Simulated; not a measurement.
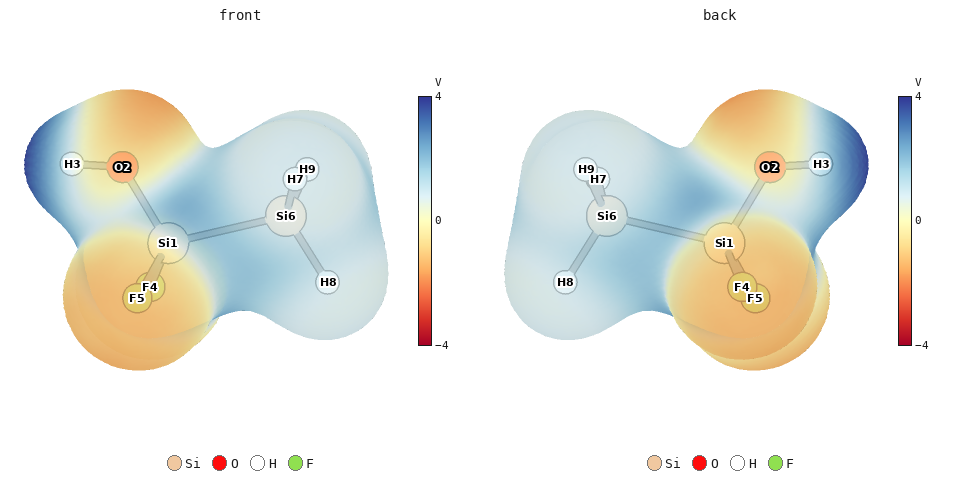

F2H4OSi2. The molecular electrostatic potential painted on the density surface at 0.004 e/bohr³, seen from the front and from behind; red is negative and blue positive.

These are results of RKS PBE/6-31G, not measurements.

The calculation's input:

```
crystal:
  periodic: [false, false, false]
  atoms:
    - { symbol: Si, position_ang: [0.0, 0.0, 0.0] }
    - { symbol: O, position_ang: [0.0, 0.0, 1.68] }
    - { symbol: H, position_ang: [-0.9095, -0.2814, 2.0171] }
    - { symbol: F, position_ang: [1.4994, 0.0, -0.5295] }
    - { symbol: F, position_ang: [-0.7489, 1.2974, -0.5295] }
    - { symbol: Si, position_ang: [-1.0456, -1.8115, -0.7393] }
    - { symbol: H, position_ang: [-1.7029, -2.4846, 0.3772] }
    - { symbol: H, position_ang: [-2.0454, -1.4265, -1.7311] }
    - { symbol: H, position_ang: [-0.0777, -2.7173, -1.3511] }
basis:
  gaussian: { orbitals: "6-31G" }
hamiltonian:
  xc: pbe
relax:
  f_tol: 0.02
  max_steps: 40
output:
  orbitals: {}
```

Launched as:

```sh
dft run input.yaml --threads 1 --pin off --max-ram 2048MiB --backend cpu --events-out ev --progress --plain --runs-dir out
```

The fields are those of the run's last geometry, not of the input's.

Which sites attract a positive test charge, and which a negative one?

A positive charge is drawn to the negative regions and a negative charge to the positive ones. The most negative region (about −1.6 V) lies over O2, the most positive (about +3.7 V) over H3. O2 is a likely acceptor of a hydrogen bond.

Run time: the PBE/6-31G relaxation behind this (9 atoms in its input) needed 53 s of wall time on one thread of Intel Xeon at 2.6 GHz (Ice Lake), with a peak memory of 0.15 GiB. The host was shared, and the program was a development build.
